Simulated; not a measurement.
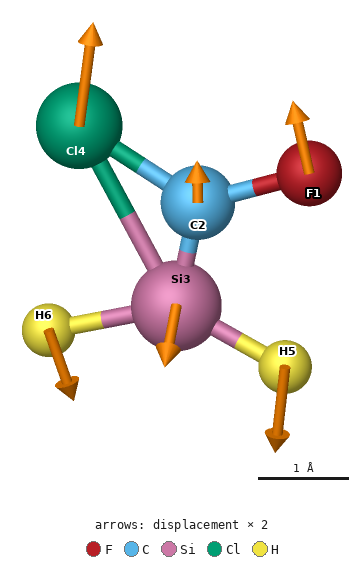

This is a relaxation of CH2ClFSi. The starting structure is drawn; orange arrows show the displacements, 2 times their true length. The two geometries are superimposed by the best rigid fit.

A ball-and-stick model, seen at a tilt.



Method: RKS PBE-D4/def2-SVP.

Input file:
```yaml
crystal:
  periodic: [false, false, false]
  atoms:
    - {symbol: F, position_ang: [1.139340, -1.208884, 0.592144]}
    - {symbol: C, position_ang: [0.028057, -0.573040, 0.143403]}
    - {symbol: Si, position_ang: [0.084860, 0.623267, -0.124882]}
    - {symbol: Cl, position_ang: [-1.457076, -1.081915, -0.134093]}
    - {symbol: H, position_ang: [1.419223, 0.987507, 0.146224]}
    - {symbol: H, position_ang: [-1.214405, 1.253064, -0.622797]}
basis:
  gaussian: {orbitals: def2-SVP}
hamiltonian: {xc: pbe, dispersion: d4}
relax: {f_tol: 0.03, max_steps: 250}
```

Command:
```bash
dft run in.yaml --threads 2 --pin off --events-out ev --progress --plain --max-ram 4352MiB
```

### Describe the change and its energy.

Over 8 accepted moves (10 points after the start) the energy falls by 1190.6 kJ/mol. The largest force component goes from 57 to 0.029 eV/Å. The line search rejected the trial steps at points 4, 8 of the run, counted from 0. Cl4 moves most after the best rigid fit: 0.60 Å. By element the largest moves are Cl 0.60 Å, H 0.54 Å, F 0.42 Å, Si 0.39 Å, C 0.24 Å. Near-neighbour distances that change, for instance: Si3–Cl4 2.299 → 3.096 Å, C2–Si3 1.227 → 1.776 Å, F1–Si3 2.232 → 2.744 Å, C2–Cl4 1.594 → 1.736 Å. Bond angles that change, for instance: H5–Si3–H6 139.6° → 118.2°, F1–C2–Cl4 132.1° → 112.1°, Si3–C2–Cl4 108.4° → 123.7°. Cost: 18 s on 2 threads of Arm Neoverse V1, on a shared host.
